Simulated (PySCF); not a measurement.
# Si₅NH₁₁: NMR shielding calculation

The run: NMR shielding calculation of Si₅NH₁₁, SMILES N[SiH]1[SiH2][SiH2][SiH2][SiH2]1. Method and program: GIAO PBE0/pcSseg-1 NMR shielding, non-relativistic, gas phase (PySCF 2.14.0).

The geometry comes from this level: GFN2-xTB, MD frame at 800 fs, 300 K. It belongs to a series of runs on one base structure; here: MD frame at 800 fs, 300 K. Figures and captions count atoms from 1; the log counts them from 0 in places.

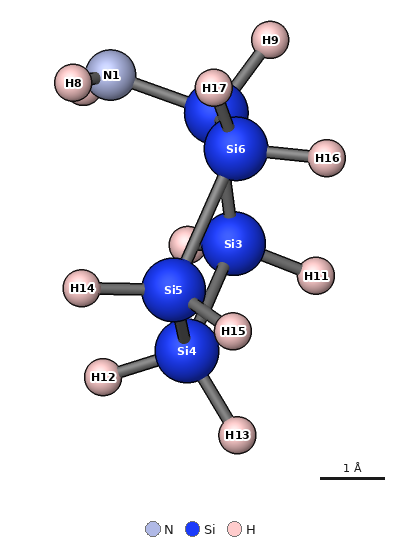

The structure as given in the input (ball-and-stick view, seen at an oblique angle; atoms are numbered from 1 in the order of the input). Bond lengths as drawn: H–N 0.97 to 0.98 Å, H–Si 1.43 to 1.54 Å, N–Si 1.76 Å and Si–Si 2.31 to 2.43 Å.

## Summary

- outcome: converged
- total energy: −1508.106256 hartree
- HOMO: −7.32 eV
- LUMO: −1.27 eV
- dipole moment: 1.09 D
- isotropic shielding, N: 278.2 ppm
- isotropic shielding, Si: 394.7 to 480.7 ppm
- isotropic shielding, H: 26.1 to 33.2 ppm
- hardware: 1 CPU thread, shared host
- wall time: 45 s
- peak memory: 1 GiB

## The input
```
{"job": {"kind": "nmr", "xc": "PBE0", "basis": "pcSseg-1", "pop": false}, "charge": 0, "multiplicity": 1}
N      1.880200     0.639900     0.731200
Si     0.597300     0.304100     1.889000
Si    -0.689800    -1.504500     1.239400
Si    -2.275700    -0.757900    -0.307800
Si    -2.331100     1.608900    -0.208000
Si    -0.914900     2.061800     1.719800
H      2.288500    -0.155500     0.336900
H      1.735100     1.367100     0.101900
H      1.272400     0.280500     3.200300
H      0.142900    -2.543000     0.699500
H     -1.509700    -2.244200     2.161600
H     -1.829400    -1.100500    -1.620900
H     -3.685800    -1.362600    -0.244500
H     -1.826200     2.199500    -1.488800
H     -3.691600     2.150500     0.218100
H     -1.762700     1.982100     2.878700
H     -0.429300     3.410800     1.786800
```

The first line tells a small driver script what to run in PySCF; the rest is the geometry in Å.

Command:
```bash
OMP_NUM_THREADS=1 python <driver script> task.json out
```

## Output
```
coarse grid: 16008 points
cycle   1  E = -1508.0370971026  dE =  1.404e-01  |g| = 4.344e-01  |ddm| = 3.766e+00
cycle   2  E = -1507.9928435970  dE =  4.425e-02  |g| = 6.146e-01  |ddm| = 1.249e+00
cycle   3  E = -1508.0775807412  dE = -8.474e-02  |g| = 5.388e-02  |ddm| = 9.077e-01
cycle   4  E = -1508.0783279471  dE = -7.472e-04  |g| = 1.339e-02  |ddm| = 1.076e-01
cycle   5  E = -1508.0783879091  dE = -5.996e-05  |g| = 4.524e-03  |ddm| = 3.538e-02
cycle   6  E = -1508.0783952793  dE = -7.370e-06  |g| = 5.495e-04  |ddm| = 8.872e-03
final grid: 129720 points
cycle   7  E = -1508.1062507243  dE = -1.443e-05  |g| = 5.557e-03  |ddm| = 2.058e-02
cycle   8  E = -1508.1062442331  dE =  6.491e-06  |g| = 7.658e-03  |ddm| = 1.313e-02
cycle   9  E = -1508.1062564270  dE = -1.219e-05  |g| = 5.464e-04  |ddm| = 8.341e-03
cycle  10  E = -1508.1062564827  dE = -5.572e-08  |g| = 1.089e-04  |ddm| = 8.825e-04
cycle  11  E = -1508.1062564869  dE = -4.226e-09  |g| = 2.601e-05  |ddm| = 2.495e-04
cycle  12  E = -1508.1062564871  dE = -2.469e-10  |g| = 5.313e-06  |ddm| = 5.497e-05
```

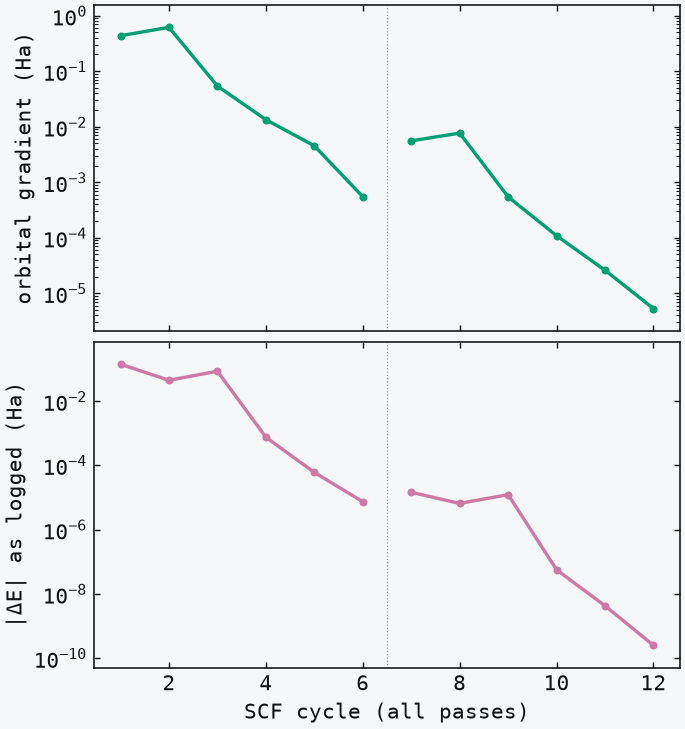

Convergence of the self-consistent field: orbital gradient and size of the energy change against the SCF cycle. The dotted line marks the change from a coarse to the final integration grid. The first 6 cycles use a coarse grid, the final grid takes over at cycle 7, and the field converges after 12 cycles in all.

```
converged SCF energy = -1508.1062564871

GIAO shielding tensors (ppm)
atom      isotropic    diamagn.    paramagn.     s11        s22        s33       span
  0 N      278.152     321.573     -43.421    245.485    269.864    319.107     73.622
  1 Si     394.711     878.921    -484.210    346.509    378.257    459.368    112.858
  2 Si     480.735     881.374    -400.640    443.245    473.311    525.648     82.403
  3 Si     470.196     881.094    -410.899    437.243    476.003    497.342     60.099
  4 Si     463.594     880.139    -416.545    449.860    464.302    476.621     26.761
  5 Si     459.739     881.466    -421.727    422.483    463.240    493.496     71.012
  6 H       33.242      34.244      -1.002     24.124     29.594     46.006     21.882
  7 H       33.051      35.223      -2.171     24.243     30.787     44.124     19.882
  8 H       26.119      27.881      -1.763     21.801     24.225     32.331     10.530
  9 H       28.932      30.559      -1.627     24.801     26.183     35.812     11.010
 10 H       28.639      30.095      -1.456     24.293     25.885     35.740     11.446
 11 H       28.642      30.974      -2.332     24.743     26.031     35.151     10.408
 12 H       27.294      28.674      -1.380     23.199     24.681     34.002     10.803
 13 H       27.643      28.963      -1.319     24.176     24.728     34.027      9.851
 14 H       27.125      28.440      -1.315     23.410     24.422     33.544     10.134
 15 H       28.907      30.866      -1.959     25.444     26.066     35.210      9.766
 16 H       28.414      30.084      -1.670     24.269     25.564     35.409     11.140
```

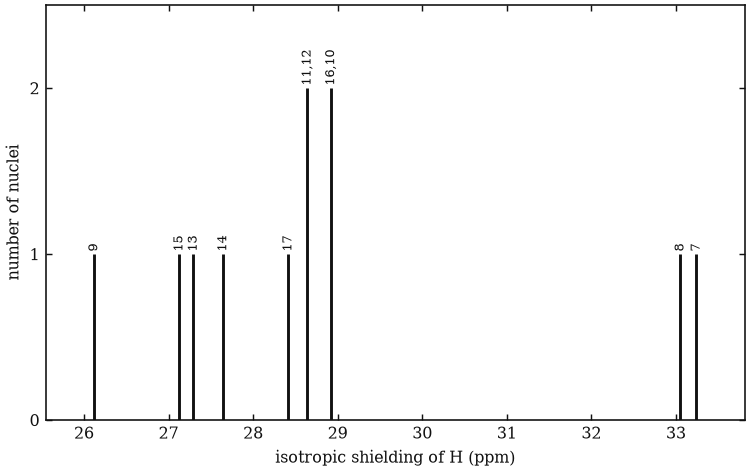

Isotropic shieldings of the hydrogen nuclei in this fixed geometry, labelled by atom number; shielding grows to the right, so chemical shift grows to the left. The least shielded is H9 (26.1 ppm), the most shielded H7 (33.2 ppm).

Hardware used: one thread of AMD EPYC. The machine was shared with other jobs.
